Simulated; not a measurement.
## CH3ClSi: geometry relaxation

CH3ClSi, computed with wB97X-V/def2-SVP, RKS.

Figures and captions count atoms from 1; the log counts them from 0 in places.

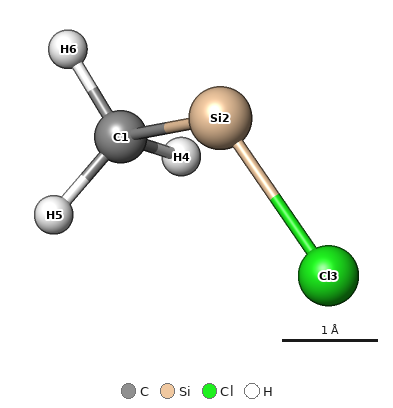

*The structure as given in the input (ball-and-stick view, seen at a tilt; atoms are numbered from 1 in the order of the input).*

Bond lengths as drawn: Cl–Si 2.05 Å, C–H 1.09 Å and C–Si 1.86 Å.

Key numbers

| quantity | value |
| --- | --- |
| outcome | converged |
| total energy | −789.214972 hartree |
| basis functions | 65 |
| largest force | 0.009 eV/Å |
| SCF solution under orbital rotations | stable |
| dipole moment | 1.78 D |
| hardware | 1 thread of Arm Neoverse V1, 24 GiB of memory available, shared host |
| wall time | 51 s |
| peak memory | 0.17 GiB |

Input
```yaml
crystal:
  periodic: [false, false, false]
  atoms:
    - {symbol: C, position_ang: [-0.710900, -0.544800, 0.782600]}
    - {symbol: Si, position_ang: [0.598800, 0.648200, 0.225400]}
    - {symbol: Cl, position_ang: [2.483200, -0.092800, 0.512800]}
    - {symbol: H, position_ang: [-0.600600, -1.491500, 0.246800]}
    - {symbol: H, position_ang: [-0.626000, -0.731800, 1.854000]}
    - {symbol: H, position_ang: [-1.699700, -0.132000, 0.571400]}
basis:
  gaussian: {orbitals: def2-SVP}
hamiltonian: {xc: {name: wB97X-V}}
relax: {}
```

Command:
```bash
dft run job.yaml --threads 1 --pin off --max-ram 3480MiB --events-out events.jsonl --progress --plain --runs-dir runs
```

Log
```
The last accepted step is kept in runs//last_step.txt (removed where the run ends without a failure and the disk answers)
Functional definition: wB97X-V
  name "wB97X-V"
  parameter omega = 0.3/bohr
  parameter cx = 0.167
  parameter cx1 = 0.603
  parameter cx2 = 1.194
  parameter css0 = 0.556
  parameter css1 = -0.257
  parameter cos0 = 1.219
  parameter cos1 = -1.850
  parameter b = 6.0
  parameter c = 0.01
  exchange = spin_sum(e_x_unif_sr(omega)*poly(b97_u_x, 1 - cx, cx1, cx2)) + cx*exact_x_sr(omega) + exact_x_lr(omega)
  correlation = spin_sum(e_c_pw_same_spin*poly(b97_u_same, css0, css1))
      + integral(e_c_pw_opposite_spin*poly(b97_u_opposite, cos0, cos1)) + vv10(b, c)
671 factors; integrals over basis functions are off by at most 3.7e-4 eV
247 factors; integrals over basis functions are off by at most 3.7e-7 eV
mean field evaluation 1: about -21473.0956 eV, gradient 3.0e1 eV
mean field evaluation 2: about -21474.2846 eV, gradient 2.1e1 eV
mean field evaluation 4: about -21475.3967 eV, gradient 6.3e-1 eV
mean field evaluation 8: about -21475.4059 eV, gradient 1.0e-2 eV
mean field -21475.40594992 eV, -789.2066121065 hartree, gradient 3.9e-5 eV, S^2 0.000000; 0 other end points of the search recorded, 0 dependent functions left out
the calculation of the forces begins
reference -21475.40594857 eV, -789.2066120569 hartree; 20, 20 occupied and 45, 45 virtual orbitals, 671 factors
relax step   1: F+E_penalty+E_count = -21475.40594992 eV  Δ(F+E_penalty+E_count) = +0.000e0 eV  max|allowed force component| = 1.953e0 eV/Å  Δτ_max = 0.0000 Å  (26 SCF iters, accepted)
these checks for a lower state are left out or cut short: starts, cluster_reference, orbital_swaps, neighbouring_geometries, increment
671 factors; integrals over basis functions are off by at most 3.8e-4 eV
247 factors; integrals over basis functions are off by at most 3.8e-7 eV
mean field evaluation 16: about -21475.3911 eV, gradient 9.1e0 eV
mean field -21475.60512540 eV, -789.2139316706 hartree, gradient 1.7e-5 eV, S^2 0.000000; 0 other end points of the search recorded, 0 dependent functions left out
the calculation of the forces begins
reference -21475.60512404 eV, -789.2139316206 hartree; 20, 20 occupied and 45, 45 virtual orbitals, 671 factors
relax step   2: F+E_penalty+E_count = -21475.60512540 eV  Δ(F+E_penalty+E_count) = -1.992e-1 eV  max|allowed force component| = 5.171e-1 eV/Å  Δτ_max = 0.1950 Å  (32 SCF iters, accepted)
these checks for a lower state are left out or cut short: starts, cluster_reference, orbital_swaps, neighbouring_geometries, increment
671 factors; integrals over basis functions are off by at most 3.8e-4 eV
247 factors; integrals over basis functions are off by at most 3.8e-7 eV
mean field -21475.62567363 eV, -789.2146868040 hartree, gradient 4.6e-5 eV, S^2 0.000000; 0 other end points of the search recorded, 0 dependent functions left out
the calculation of the forces begins
reference -21475.62567227 eV, -789.2146867539 hartree; 20, 20 occupied and 45, 45 virtual orbitals, 671 factors
relax step   3: F+E_penalty+E_count = -21475.62567363 eV  Δ(F+E_penalty+E_count) = -2.055e-2 eV  max|allowed force component| = 2.047e-1 eV/Å  Δτ_max = 0.0360 Å  (28 SCF iters, accepted)
these checks for a lower state are left out or cut short: starts, cluster_reference, orbital_swaps, neighbouring_geometries, increment
671 factors; integrals over basis functions are off by at most 4.0e-4 eV
247 factors; integrals over basis functions are off by at most 3.8e-7 eV
mean field evaluation 32: about -21475.6257 eV, gradient 4.1e-5 eV
mean field -21475.62567874 eV, -789.2146869917 hartree, gradient 4.1e-5 eV, S^2 0.000000; 0 other end points of the search recorded, 0 dependent functions left out
the calculation of the forces begins
reference -21475.62567737 eV, -789.2146869416 hartree; 20, 20 occupied and 45, 45 virtual orbitals, 671 factors
relax step   4: F+E_penalty+E_count = -21475.62567874 eV  Δ(F+E_penalty+E_count) = -5.106e-6 eV  max|allowed force component| = 4.345e-1 eV/Å  Δτ_max = 0.0202 Å  (29 SCF iters, accepted)
these checks for a lower state are left out or cut short: starts, cluster_reference, orbital_swaps, neighbouring_geometries, increment
671 factors; integrals over basis functions are off by at most 3.8e-4 eV
247 factors; integrals over basis functions are off by at most 3.8e-7 eV
mean field -21475.63233335 eV, -789.2149315441 hartree, gradient 4.1e-5 eV, S^2 0.000000; 0 other end points of the search recorded, 0 dependent functions left out
the calculation of the forces begins
reference -21475.63233198 eV, -789.2149314939 hartree; 20, 20 occupied and 45, 45 virtual orbitals, 671 factors
relax step   5: F+E_penalty+E_count = -21475.63233335 eV  Δ(F+E_penalty+E_count) = -6.655e-3 eV  max|allowed force component| = 8.749e-2 eV/Å  Δτ_max = 0.0199 Å  (28 SCF iters, accepted)
these checks for a lower state are left out or cut short: starts, cluster_reference, orbital_swaps, neighbouring_geometries, increment
671 factors; integrals over basis functions are off by at most 3.8e-4 eV
247 factors; integrals over basis functions are off by at most 3.8e-7 eV
mean field -21475.63339265 eV, -789.2149704727 hartree, gradient 4.0e-5 eV, S^2 0.000000; 0 other end points of the search recorded, 0 dependent functions left out
the calculation of the forces begins
reference -21475.63339129 eV, -789.2149704226 hartree; 20, 20 occupied and 45, 45 virtual orbitals, 671 factors
relax step   6: F+E_penalty+E_count = -21475.63339265 eV  Δ(F+E_penalty+E_count) = -1.059e-3 eV  max|allowed force component| = 2.544e-2 eV/Å  Δτ_max = 0.0223 Å  (28 SCF iters, accepted)
these checks for a lower state are left out or cut short: starts, cluster_reference, orbital_swaps, neighbouring_geometries, increment
671 factors; integrals over basis functions are off by at most 3.8e-4 eV
247 factors; integrals over basis functions are off by at most 3.8e-7 eV
mean field -21475.63343493 eV, -789.2149720265 hartree, gradient 6.6e-5 eV, S^2 0.000000; 0 other end points of the search recorded, 0 dependent functions left out
the calculation of the forces begins
reference -21475.63343357 eV, -789.2149719764 hartree; 20, 20 occupied and 45, 45 virtual orbitals, 671 factors
relax step   7: F+E_penalty+E_count = -21475.63343493 eV  Δ(F+E_penalty+E_count) = -4.228e-5 eV  max|allowed force component| = 8.133e-3 eV/Å  Δτ_max = 0.0025 Å  (23 SCF iters, accepted)
```

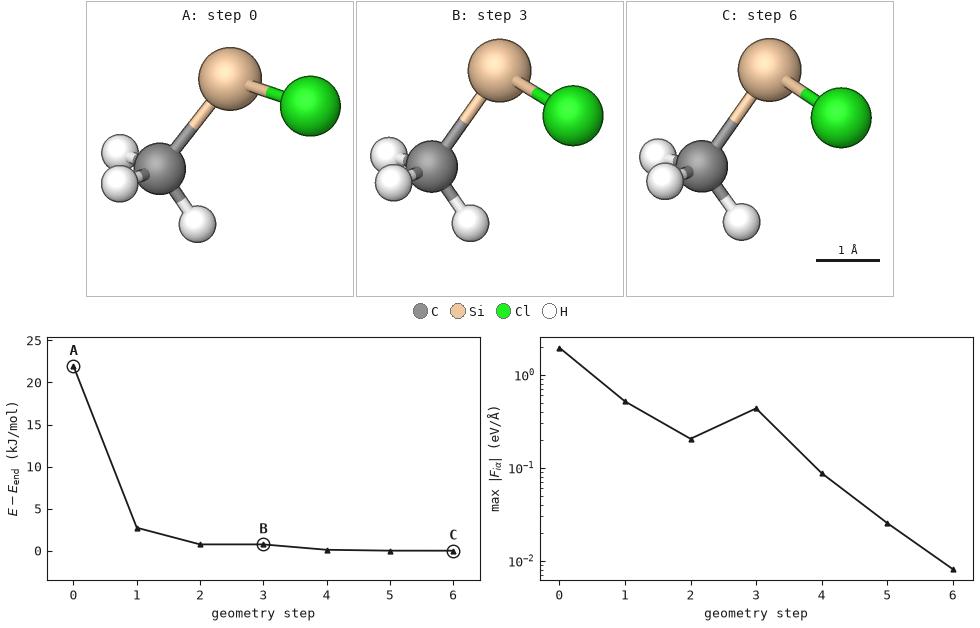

*Frames of the relaxation (ball-and-stick view, seen at a tilt) above the curves, on which the letters mark them (the first geometry is step 0 here and step 1 in the log).*

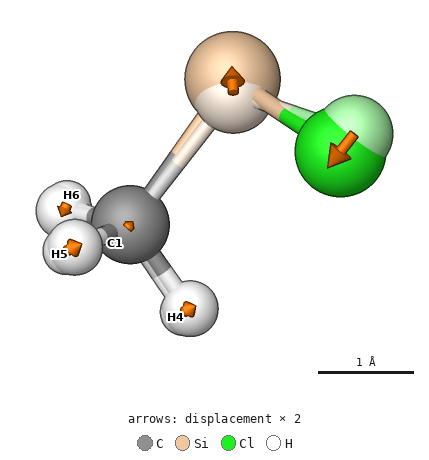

*Start (faint) and end (solid) with the displacements as orange arrows, magnified 2 times (ball-and-stick view, seen at a tilt). The two geometries are laid on each other by the best rigid fit.*

The atom that moves furthest after the best rigid fit is Cl3 (0.24 Å). By element the largest moves are Cl 0.24 Å, Si 0.17 Å, H 0.11 Å, C 0.05 Å. Among the contacts that change: Si2–Cl3 2.045 → 2.101 Å, C1–Si2 1.857 → 1.897 Å, C1–H4 1.093 → 1.106 Å, C1–H6 1.092 → 1.103 Å. Among the angles that change: C1–Si2–Cl3 112.0° → 97.9°, H4–C1–H5 109.0° → 106.4°, Si2–C1–H6 109.7° → 112.0°. After 6 geometry steps the energy has fallen by 21.9 kJ/mol. Largest force component: 2 eV/Å at the start, 0.0081 eV/Å at the end. (Atoms are counted from 1 in the order of the input.)

```
671 factors; integrals over basis functions are off by at most 3.8e-4 eV
247 factors; integrals over basis functions are off by at most 3.8e-7 eV
mean field -21475.63343493 eV, -789.2149720265 hartree, gradient 6.6e-5 eV, S^2 0.000000; 1 other end points of the search recorded, 0 dependent functions left out
the calculation of the forces begins
reference -21475.63343357 eV, -789.2149719764 hartree; 20, 20 occupied and 45, 45 virtual orbitals, 671 factors
Total energy: -21475.63343357 eV, -789.2149719764 hartree
Atom 0 at    -0.677994    -0.512984     0.759657 Å, force    -0.008133     0.003966     0.000707 eV/Å
Atom 1 at     0.554256     0.797171     0.156014 Å, force    -0.000788    -0.001202    -0.001743 eV/Å
Atom 2 at     2.324338    -0.245919     0.596384 Å, force    -0.000107     0.000165     0.000901 eV/Å
Atom 3 at    -0.512976    -1.472547     0.235771 Å, force     0.001077    -0.000063    -0.001110 eV/Å
Atom 4 at    -0.518529    -0.712662     1.835952 Å, force     0.000544    -0.001546     0.000270 eV/Å
Atom 5 at    -1.724295    -0.197760     0.609222 Å, force     0.007406    -0.001320     0.000976 eV/Å
Dipole moment:    -0.360481    -0.073510     0.038764 e Å
```

Trajectory as extended XYZ (Å, eV, eV/Å), 7 frames, from step=1 to step=7
```
6
Properties=species:S:1:pos:R:3:forces:R:3 step=1 energy=-21475.40595
C    -0.7109   -0.5448    0.7826    0.4446  -0.4977   0.0927
Si    0.5988    0.6482    0.2254   -0.6720   1.9535  -0.8423
Cl    2.4832   -0.0928    0.5128    0.5324  -0.8945   0.3902
H    -0.6006   -1.4915    0.2468   -0.0514  -0.5121  -0.0530
H    -0.6260   -0.7318    1.8540   -0.0286  -0.2732   0.5082
H    -1.6997   -0.1320    0.5714   -0.2250   0.2241  -0.0958
6
Properties=species:S:1:pos:R:3:forces:R:3 step=2 energy=-21475.60512
C    -0.6552   -0.5388    0.7763   -0.2919   0.2916  -0.1870
Si    0.5306    0.7996    0.1591    0.5171  -0.3213   0.1438
Cl    2.3478   -0.2190    0.5741   -0.2240   0.2135  -0.0877
H    -0.5452   -1.4992    0.2457    0.1175  -0.0435  -0.0246
H    -0.5662   -0.7363    1.8568    0.1210  -0.0059   0.0857
H    -1.6669   -0.1510    0.5811   -0.2397  -0.1344   0.0699
6
Properties=species:S:1:pos:R:3:forces:R:3 step=3 energy=-21475.62567
C    -0.6715   -0.5296    0.7709   -0.1220   0.1203  -0.0893
Si    0.5502    0.7851    0.1651    0.2047  -0.0297   0.0162
Cl    2.3629   -0.2145    0.5735   -0.1622   0.0356  -0.0103
H    -0.5402   -1.4904    0.2430    0.0560  -0.0376  -0.0016
H    -0.5584   -0.7285    1.8509    0.0631  -0.0178   0.0464
H    -1.6981   -0.1669    0.5896   -0.0397  -0.0707   0.0388
6
Properties=species:S:1:pos:R:3:forces:R:3 step=4 energy=-21475.62568
C    -0.6808   -0.5152    0.7602    0.3769  -0.4345   0.2862
Si    0.5555    0.7864    0.1615    0.1058   0.0786  -0.0322
Cl    2.3561   -0.2197    0.5808   -0.1157  -0.0190   0.0109
H    -0.5330   -1.4891    0.2460   -0.0184   0.1844   0.0191
H    -0.5460   -0.7304    1.8450    0.0022   0.1128  -0.2256
H    -1.7070   -0.1767    0.5994   -0.3508   0.0777  -0.0585
6
Properties=species:S:1:pos:R:3:forces:R:3 step=5 energy=-21475.63233
C    -0.6790   -0.5170    0.7621    0.0476  -0.0302   0.0127
Si    0.5555    0.7927    0.1593    0.0477  -0.0155   0.0047
Cl    2.3431   -0.2328    0.5883   -0.0875   0.0077  -0.0008
H    -0.5244   -1.4802    0.2404    0.0084   0.0276  -0.0042
H    -0.5315   -0.7202    1.8402    0.0033   0.0210  -0.0225
H    -1.7190   -0.1872    0.6027   -0.0197  -0.0105   0.0101
6
Properties=species:S:1:pos:R:3:forces:R:3 step=6 energy=-21475.63339
C    -0.6776   -0.5137    0.7600   -0.0254   0.0058  -0.0023
Si    0.5547    0.7965    0.1568   -0.0155   0.0108  -0.0072
Cl    2.3251   -0.2441    0.5952    0.0165  -0.0121   0.0061
H    -0.5142   -1.4739    0.2366    0.0015   0.0052  -0.0016
H    -0.5197   -0.7137    1.8366   -0.0013   0.0021  -0.0028
H    -1.7235   -0.1958    0.6079    0.0242  -0.0118   0.0077
6
Properties=species:S:1:pos:R:3:forces:R:3 step=7 energy=-21475.63343
C    -0.6780   -0.5130    0.7597   -0.0081   0.0040   0.0007
Si    0.5543    0.7972    0.1560   -0.0008  -0.0012  -0.0017
Cl    2.3243   -0.2459    0.5964   -0.0001   0.0002   0.0009
H    -0.5130   -1.4725    0.2358    0.0011  -0.0001  -0.0011
H    -0.5185   -0.7127    1.8360    0.0005  -0.0015   0.0003
H    -1.7243   -0.1978    0.6092    0.0074  -0.0013   0.0010
```

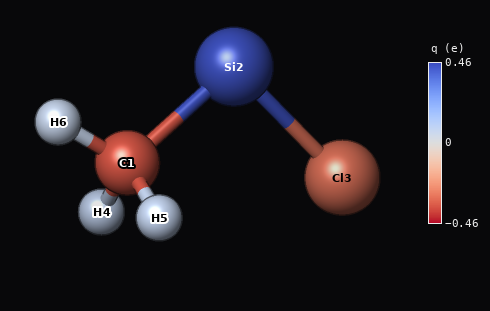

*Mulliken charges, as the colour of each atom (ball-and-stick view, seen at a tilt; atoms are numbered from 1 in the order of the input).*

By element: C −0.36, Si +0.44, Cl −0.30 and H +0.06 to +0.08 e.
